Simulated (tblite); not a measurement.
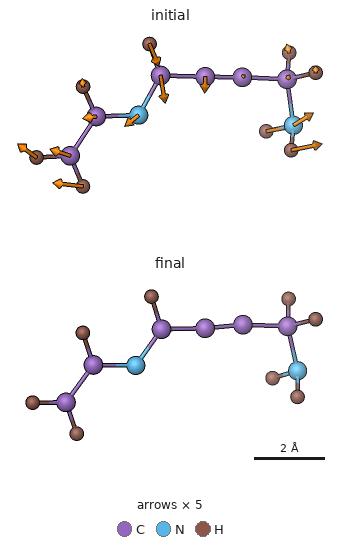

The structure of C6H8N2 before (top) and after (bottom) a relaxation, at one scale. The orange arrows give the displacements, 5 times their true length.

The picture is a ball-and-stick view, seen from a free direction.

Computed with tblite, GFN2-xTB geometry optimisation, gas phase. 

### Describe what moved and what it gained.

An H atom moves most after the best rigid fit: 0.21 Å. Largest moves by element: H 0.21 Å, C 0.18 Å, N 0.14 Å. Near-neighbour distances that change, for instance: C–C 1.444 → 1.404 Å, C–N 1.298 → 1.273 Å, C–C 1.351 → 1.330 Å, C–H 1.091 → 1.076 Å. Bond angles that change, for instance: N–C–C 111.5° → 121.6°, C–C–C 178.3° → 173.0°, N–C–H 128.4° → 123.2°. After 58 geometry steps the energy has fallen by 19.8 kJ/mol.

The GFN2-xTB geometry optimisation behind this (16 atoms in its input) took 0.32 s of wall time on one thread of Arm Neoverse V1, with a peak memory of 0.17 GiB. The host was shared with other jobs.
